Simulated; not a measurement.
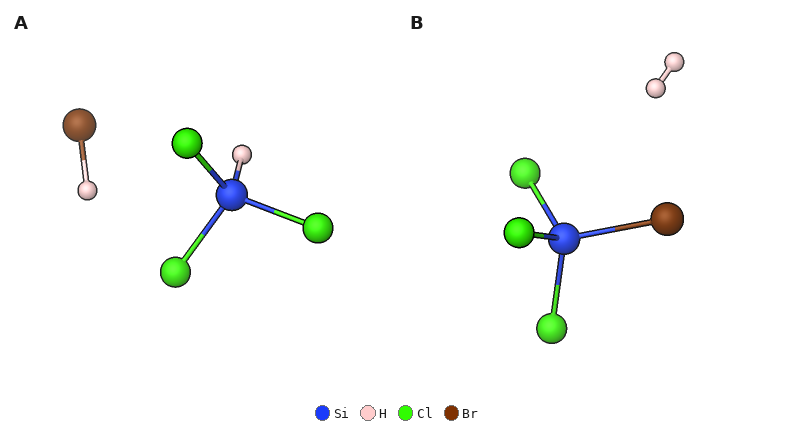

2 stationary structures of one formula. Geometries: PBE0-D4/def2-TZVP. Electronic energies: CCSD(T)/CBS (MP2 limit from def2-TZVPP and def2-QZVPP plus CCSD(T) − MP2), without zero-point energy. Each is one conformer, not always the lowest.

Which is lowest in energy, and by how much?

B is lowest; A lies 13.9 kcal/mol above it (C1, a minimum).

Give E(B) − E(A) in kcal/mol at these levels too: B97M-V/def2-TZVPP; SPW92 (LDA)/def2-TZVPP; PBE0-D4/def2-TZVP; RHF/STO-3G; r2SCAN-D4/def2-TZVPP; PBE-QIDH (frozen core)/def2-TZVPP; PBE0-D4/def2-TZVPP; RHF-CCSD(T) (frozen core)/def2-TZVPP.

```json
{"level": "B97M-V/def2-TZVPP", "E(B) − E(A) (kcal/mol)": "−13.3"}
{"level": "SPW92 (LDA)/def2-TZVPP", "E(B) − E(A) (kcal/mol)": "−12.3"}
{"level": "PBE0-D4/def2-TZVP", "E(B) − E(A) (kcal/mol)": "−14.2"}
{"level": "RHF/STO-3G", "E(B) − E(A) (kcal/mol)": "−12.6"}
{"level": "r2SCAN-D4/def2-TZVPP", "E(B) − E(A) (kcal/mol)": "−14.5"}
{"level": "PBE-QIDH (frozen core)/def2-TZVPP", "E(B) − E(A) (kcal/mol)": "−14.1"}
{"level": "PBE0-D4/def2-TZVPP", "E(B) − E(A) (kcal/mol)": "−13.7"}
{"level": "RHF-CCSD(T) (frozen core)/def2-TZVPP", "E(B) − E(A) (kcal/mol)": "−12.3"}
```

Run times: 16 of the runs behind this (inputs of 7 atoms) took 0.15 s to 2 min of wall time each (median 3.6 s), on 8 threads of Arm Neoverse V2. Of these: PBE0-D4/def2-TZVPP (2 runs), 2.9 s each; CCSD(T)/def2-TZVPP (2 runs), 1.9 to 2 min each. Each time covers all that its run computed. The hosts were shared, so the times are rough. The program was a development build.
